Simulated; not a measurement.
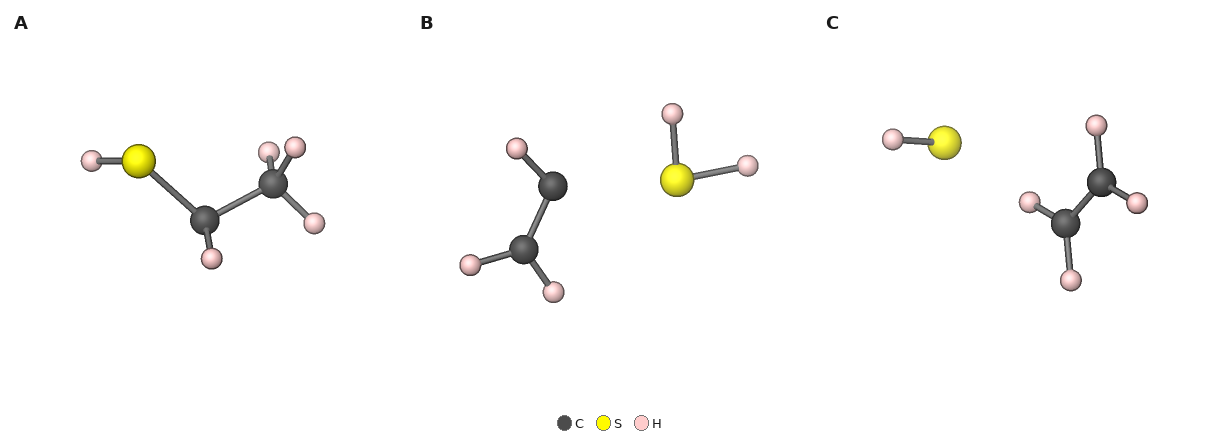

3 stationary structures of one formula. State: charge −1, singlet. Geometries: PBE0-D4/def2-TZVPD. Electronic energies: RHF-CCSD(T) (frozen core)/def2-TZVPPD, without zero-point energy. No frequency run is at hand to confirm each as a minimum. Each is one conformer, not always the lowest.

> Which is lowest in energy, and by how much?

C is lowest; A lies 34.2 kcal/mol above it (C1), B lies 60.1 kcal/mol above it (Cs).

Time and hardware: 3 timed runs behind this (CCSD(T)/def2-TZVPPD; inputs of 8 atoms) took 67 to 73 s of wall time each, on 2 threads of Arm Neoverse V2. The hosts were shared with other jobs. The program was a development build.
